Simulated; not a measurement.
## Electronic structure of CH$_{3}$FSZn (SMILES C[S][Zn][F]) in real space

The calculation's input:

```
crystal:
  periodic: [false, false, false]
  atoms:
    - {symbol: C, position_ang: [-1.676137, -0.736581, -1.711788]}
    - {symbol: F, position_ang: [1.725595, 2.383618, -1.593746]}
    - {symbol: S, position_ang: [-1.751240, 0.880186, -2.598102]}
    - {symbol: Zn, position_ang: [0.171546, 1.703926, -2.038576]}
    - {symbol: H, position_ang: [-1.602095, -0.611608, -0.614564]}
    - {symbol: H, position_ang: [-0.848627, -1.376418, -2.073494]}
    - {symbol: H, position_ang: [-2.631380, -1.249549, -1.936230]}
basis:
  gaussian:
    orbitals: def2-TZVPD
hamiltonian:
  xc: pbe0
output:
  forces: true
  orbitals: {seedname: orbitals}
```

Launched as:

```sh
dft run input.yaml --threads 2 --pin off --max-ram 4350MiB --events-out events.jsonl --progress --plain --runs-dir runs
```

Geometry: PBE-D3(BJ)/def2-SVP.

All numbers below come from isolated molecule in a Gaussian basis; Kohn-Sham density functional theory, functional PBE0.

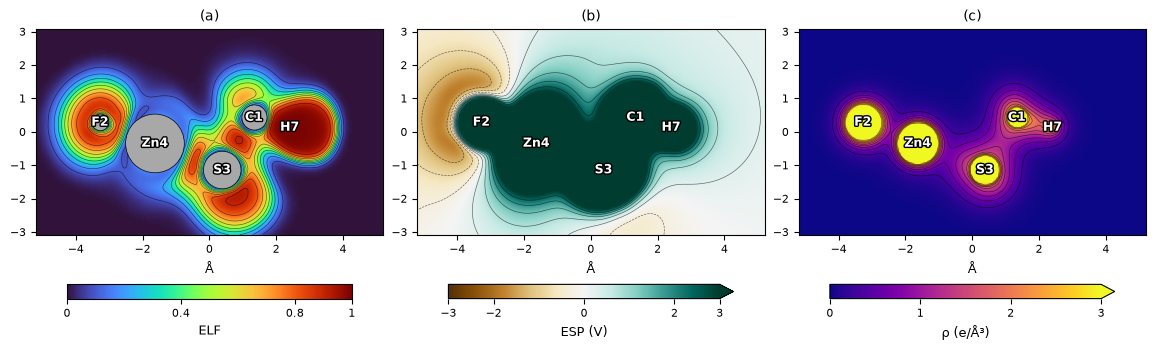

Figure 1. (a) ELF; (b) electrostatic potential; (c) total electron density on the plane of atoms S3, C1 and H7. Grey discs cover the atomic cores in the ELF map.

> What do the fields say about this system?

- The section cuts through C, F, S, Zn and H sites.
- Zn–F (1.75 Å): the density is about 0.88 e/Å³ at the midpoint; the ELF peaks at about 0.80 in the valence shell of F, 0.5 Å from its nucleus, and is about 0.15 at the midpoint.
- C–S (1.85 Å): ρ is about 1.1 e/Å³ halfway; the ELF peaks at about 0.90 between the atoms, as expected for a covalent bond.
- Zn–S (2.17 Å): ρ at the midpoint is about 0.71 e/Å³; the ELF peaks at about 0.85 in the valence shell of S, 0.9 Å from its nucleus, and is about 0.60 at the midpoint.
- C–H (1.11 Å): ρ at the midpoint is about 2 e/Å³; the ELF climbs to about 1 towards the hydrogen, as it does in any bond to H; a covalent bond by its length.
- The ELF also peaks beside S3 and F2, away from the bonds: lone-pair regions.
- In this plane, outside the dense part of the molecule, the potential is most negative (−1.9 V) near F2.

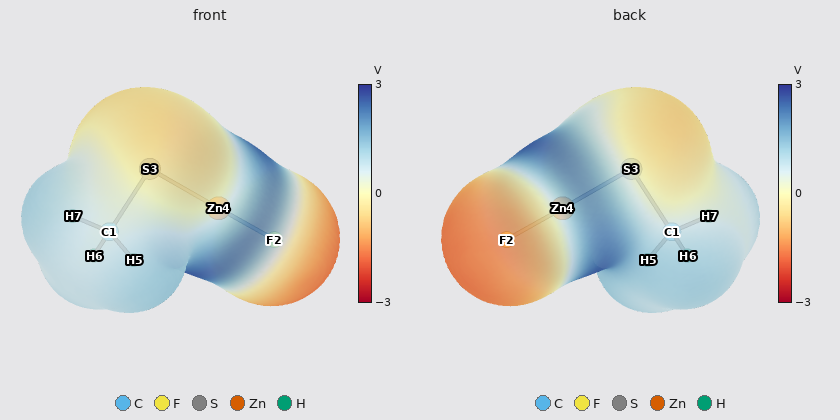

Figure 2. The molecular electrostatic potential painted on the density surface at 0.002 e/bohr³, seen from the front and from behind; red is negative and blue positive.

> Where is the surface potential most negative and most positive?

The most negative region (about −1.7 V) lies over F2, the most positive (about +2.6 V) over Zn4.

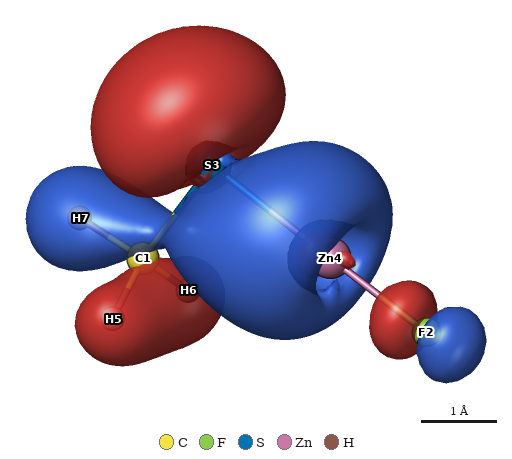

Figure 3. The HOMO−1 at ±0.08 Å⁻³ᐟ² (blue and red are the two phases), seen at a tilt.

> What is the character of this orbital?

By Hirshfeld shares it lies mainly on S3 (about 60 %), Zn4 (about 20 %) and C1 (about 10 %). Its energy is −8.60 eV.

Run time: the run behind this (7 atoms in its input) took 17 s on 2 threads of AMD EPYC (Zen 3). The host was shared, so the time is rough. The program was a development build.
